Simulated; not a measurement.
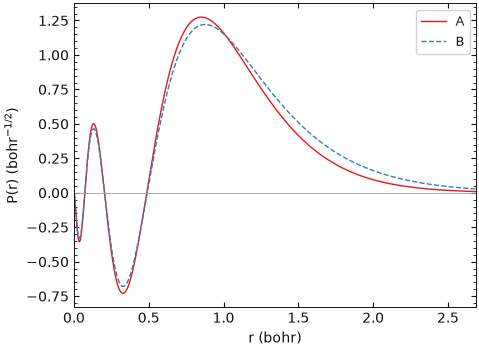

Two charge states of polonium were computed: Po³⁺ in [Xe] 4f14 5d10 6s2 6p1 (high spin); Po¹²⁺ in [Kr] 4d10 4f14 5s1 5p6 5d5 (high spin). The calculation used the in-house radial solver at this level: non-relativistic Kohn-Sham, PBE, spin-polarised, spherical densities, point nucleus.

The plot shows P(r) = r R(r) of the 5p down orbital in both runs.

> Which curve belongs to which run?

A is Po¹²⁺ in [Kr] 4d10 4f14 5s1 5p6 5d5 (high spin) (⟨r⟩ = 0.904 bohr, eigenvalue −290.4 eV); B is Po³⁺ in [Xe] 4f14 5d10 6s2 6p1 (high spin) (⟨r⟩ = 0.959 bohr, eigenvalue −127.8 eV). Fewer electrons screen less, so the orbital shrinks.

Of two timed runs behind this, the shorter took 0.15 s of wall time and the longer 0.19 s, on one thread (processor not recorded).
